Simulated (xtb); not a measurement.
# C3H7BBr− (SMILES C=C(C)[BH2-]Br): GFN0-xTB

What is the vertical singlet–triplet gap of C3H7BBr− at GFN0-xTB? 

Program for the calculation: xtb 6.7.1.

6 further runs of the same task are left out: 6 set aside as unsound or not needed.

## Step 1: The molecule

C3H7BBr− has 12 atoms, charge -1, and is taken as a singlet. SMILES: `C=C(C)[BH2-]Br`. The coordinates come from a GFN2-xTB relaxation. This is one conformer, not always the lowest.

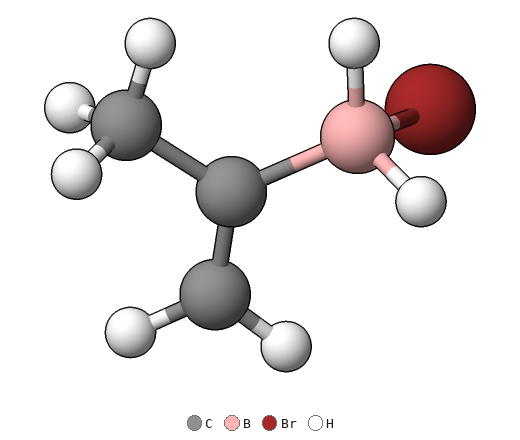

The structure, seen from a chosen angle (carbon grey, boron pink, bromine red, hydrogen white).

## Step 2: Energy and forces at GFN0-xTB

File input.xyz:

```xyz
12

C     -0.224320    -0.036630     1.496900
C     -0.014980     0.064870     0.190140
C     -0.798440     1.114050    -0.569910
B      1.043120    -0.866560    -0.603890
Br     0.395070    -2.809430    -0.503200
H     -0.930230     0.591350     2.037540
H      0.292760    -0.767010     2.101560
H     -0.525250     1.119200    -1.624330
H     -1.872210     0.923090    -0.495930
H     -0.610240     2.111920    -0.163400
H      1.109830    -0.597830    -1.781340
H      2.134890    -0.847010    -0.084140
```

Launch:

```sh
$ xtb input.xyz --chrg -1 --grad --json --gfn 0 -P 1 | tee run.log
```

What it wrote:

```text
* xtb version 6.7.1
[...]
          :  # basis functions                  40          :
[...]
          :  # electrons                        30          :
[...]
 Zeroth order Hamiltonian       ...        0 min,  0.001 sec ( 15.469%)
[...]
         ::                     SUMMARY                     ::
         :::::::::::::::::::::::::::::::::::::::::::::::::::::
         :: total energy             -16.666487269279 Eh    ::
         :: gradient norm              0.026103077321 Eh/a0 ::
         :: HOMO-LUMO gap              4.136530597918 eV    ::
         ::.................................................::
         :: H0 energy                -15.665867758527 Eh    ::
         :: repulsion energy           0.193965273018 Eh    ::
         :: electrostat energy        -1.178117406741 Eh    ::
         :: -> Gsolv                   0.000000000000 Eh    ::
         ::    -> Gsasa                0.000000000000 Eh    ::
         ::    -> Gshift               0.000000000000 Eh    ::
         :: dispersion energy         -0.003772325656 Eh    ::
         :: short-range corr.         -0.012695051373 Eh    ::
         :: add. restraining           0.000000000000 Eh    ::
         :: total charge              -1.000000000000 e     ::
         :::::::::::::::::::::::::::::::::::::::::::::::::::::
[...]
        15        2.0000           -0.4132331             -11.2446 (HOMO)
        16                         -0.2612184              -7.1081 (LUMO)
[...]
     #   Z          covCN         q      C6AA      α(0)
     1   6          2.843    -0.441    43.540    10.780
     2   6          2.873     0.118    26.801     8.460
     3   6          3.759    -0.329    30.685     7.992
     4   5          3.573    -0.167    40.582    10.296
     5  35          0.858    -0.411   192.003    22.356
     6   1          0.925     0.061     2.191     2.315
     7   1          0.926     0.085     1.923     2.169
     8   1          0.925     0.024     2.672     2.556
     9   1          0.924     0.029     2.604     2.523
    10   1          0.924     0.015     2.813     2.623
    11   1          0.922     0.010     2.895     2.661
    12   1          0.922     0.007     2.936     2.680
[...]
          | TOTAL ENERGY              -16.666487269279 Eh   |
          | GRADIENT NORM               0.026103077321 Eh/α |
          | HOMO-LUMO GAP               4.136530597918 eV   |
           -------------------------------------------------
[...]
```

Standard error:

```text
normal termination of xtb
```

It took 0.03 s on 1 thread of Arm Neoverse N1, shared host.

## Step 3: The triplet, same level

File xtb.inp:

```
$chrg -1
$spin 2
$end
```

File in.coord:

```
$coord angs
    -0.2243200    -0.0366300     1.4969000  C
    -0.0149800     0.0648700     0.1901400  C
    -0.7984400     1.1140500    -0.5699100  C
     1.0431200    -0.8665600    -0.6038900  B
     0.3950700    -2.8094300    -0.5032000  Br
    -0.9302300     0.5913500     2.0375400  H
     0.2927600    -0.7670100     2.1015600  H
    -0.5252500     1.1192000    -1.6243300  H
    -1.8722100     0.9230900    -0.4959300  H
    -0.6102400     2.1119200    -0.1634000  H
     1.1098300    -0.5978300    -1.7813400  H
     2.1348900    -0.8470100    -0.0841400  H
$end
```

Launch:

```sh
$ xtb in.coord --grad --gfn 0 --input xtb.inp | tee run.log
```

What it wrote:

```text
* xtb version 6.7.1
[...]
          :  # basis functions                  40          :
[...]
          :  # electrons                        30          :
[...]
 Zeroth order Hamiltonian       ...        0 min,  0.000 sec ( 13.898%)
[...]
         ::                     SUMMARY                     ::
         :::::::::::::::::::::::::::::::::::::::::::::::::::::
         :: total energy             -16.515277316579 Eh    ::
         :: gradient norm              0.200866711869 Eh/a0 ::
         :: HOMO-LUMO gap              2.413902225797 eV    ::
         ::.................................................::
         :: H0 energy                -15.514657805827 Eh    ::
         :: repulsion energy           0.193965273018 Eh    ::
         :: electrostat energy        -1.178117406741 Eh    ::
         :: -> Gsolv                   0.000000000000 Eh    ::
         ::    -> Gsasa                0.000000000000 Eh    ::
         ::    -> Gshift               0.000000000000 Eh    ::
         :: dispersion energy         -0.003772325656 Eh    ::
         :: short-range corr.         -0.012695051373 Eh    ::
         :: add. restraining           0.000000000000 Eh    ::
         :: total charge              -1.000000000000 e     ::
         :::::::::::::::::::::::::::::::::::::::::::::::::::::
[...]
        16        1.0000           -0.2612184              -7.1081 (HOMO)
        17                         -0.1725092              -4.6942 (LUMO)
[...]
     #   Z          covCN         q      C6AA      α(0)
     1   6          2.843    -0.441    43.540    10.780
     2   6          2.873     0.118    26.801     8.460
     3   6          3.759    -0.329    30.685     7.992
     4   5          3.573    -0.167    40.582    10.296
     5  35          0.858    -0.411   192.003    22.356
     6   1          0.925     0.061     2.191     2.315
     7   1          0.926     0.085     1.923     2.169
     8   1          0.925     0.024     2.672     2.556
     9   1          0.924     0.029     2.604     2.523
    10   1          0.924     0.015     2.813     2.623
    11   1          0.922     0.010     2.895     2.661
    12   1          0.922     0.007     2.936     2.680
[...]
          | TOTAL ENERGY              -16.515277316579 Eh   |
          | GRADIENT NORM               0.200866711869 Eh/α |
          | HOMO-LUMO GAP               2.413902225797 eV   |
           -------------------------------------------------
[...]
```

Standard error:

```text
normal termination of xtb
```

It took 0.03 s on 1 thread of Arm Neoverse N1, shared host.

## Step 4: Summary of results

Level: GFN0-xTB.

| quantity | value |
| --- | --- |
| singlet: total energy | -16.66649 Eh |
| singlet: HOMO energy | -11.24 eV |
| singlet: LUMO energy | -7.11 eV |
| singlet: HOMO–LUMO gap | 4.14 eV |
| singlet: dispersion energy | -9.90 kJ/mol |
| singlet: largest force on an atom | 0.774 eV/Å |
| singlet: mean polarisability (D4 model) | 77.4 bohr³ |
| triplet: total energy | -16.51528 Eh |
| triplet: HOMO energy (partly filled) | -7.11 eV |
| triplet: LUMO energy | -4.69 eV |
| triplet: dispersion energy | -9.90 kJ/mol |
| triplet: largest force on an atom | 7.530 eV/Å |
| triplet: mean polarisability (D4 model) | 77.4 bohr³ |
| vertical energy of the triplet above the singlet | 4.115 eV |

**Reading.** The method runs without spin polarisation, so open shells lack the exchange term that lowers high spin: such gaps come out too high and can have the wrong sign. The largest force (singlet) is 0.77 eV/Å: the shape isn't a stationary point for this species at this level. At this shape the triplet lies 4.11 eV (397 kJ/mol) above the singlet. For an anion a state so high probably lies above electron detachment.
